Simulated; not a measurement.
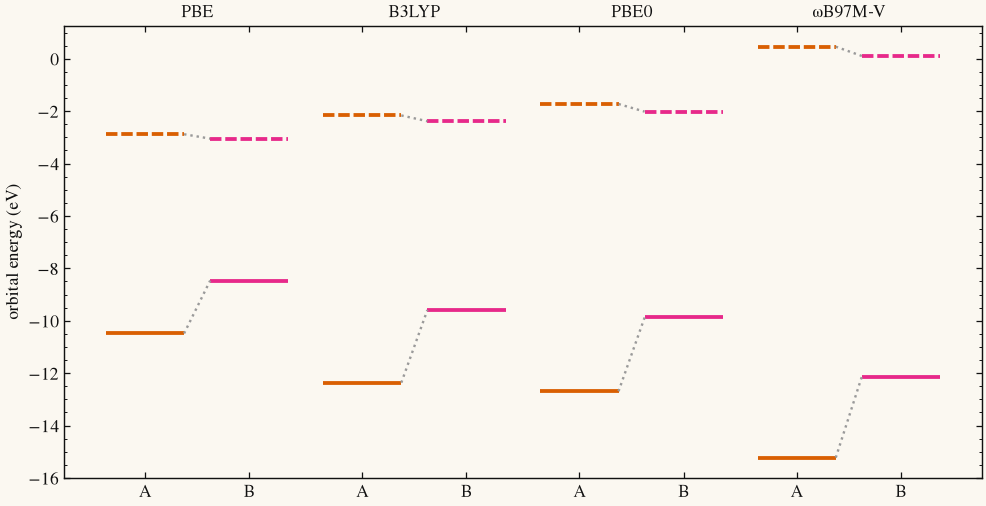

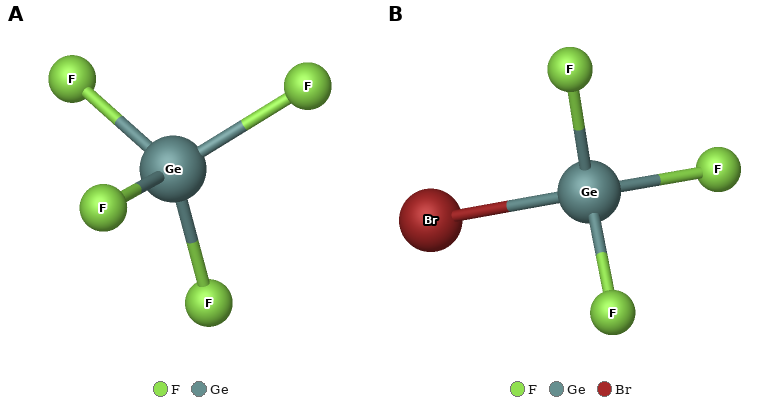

One change: A, GeF₄ (SMILES [F][Ge]([F])([F])[F]), becomes B, GeBrF₃ (SMILES [F][Ge]([F])([F])[Br]). F on Ge is replaced by Br. HOMO (solid) and LUMO (dashed) computed in def2-TZVPP at PBE0-D4/def2-TZVP geometries, both minima by their frequencies, gas phase. Empty levels above zero depend strongly on the basis.

What does the change do to HOMO and LUMO?

Answer. PBE: the HOMO rises by 2.02 eV, the LUMO falls by 0.17 eV, and the separation goes from 7.60 to 5.42 eV. B3LYP: the HOMO rises by 2.77 eV, the LUMO falls by 0.22 eV, and the separation goes from 10.20 to 7.21 eV. PBE0: the HOMO rises by 2.82 eV, the LUMO falls by 0.29 eV, and the separation goes from 10.96 to 7.86 eV. ωB97M-V: the HOMO rises by 3.09 eV, the LUMO falls by 0.36 eV, and the separation goes from 15.69 to 12.24 eV.

Do the functionals agree on the effect?

Answer. They agree on the direction for both levels; the HOMO shift lies between 2.02 and 3.09 eV and the LUMO shift between −0.36 and −0.17 eV, while the separations themselves differ by up to 8.1 eV between functionals.
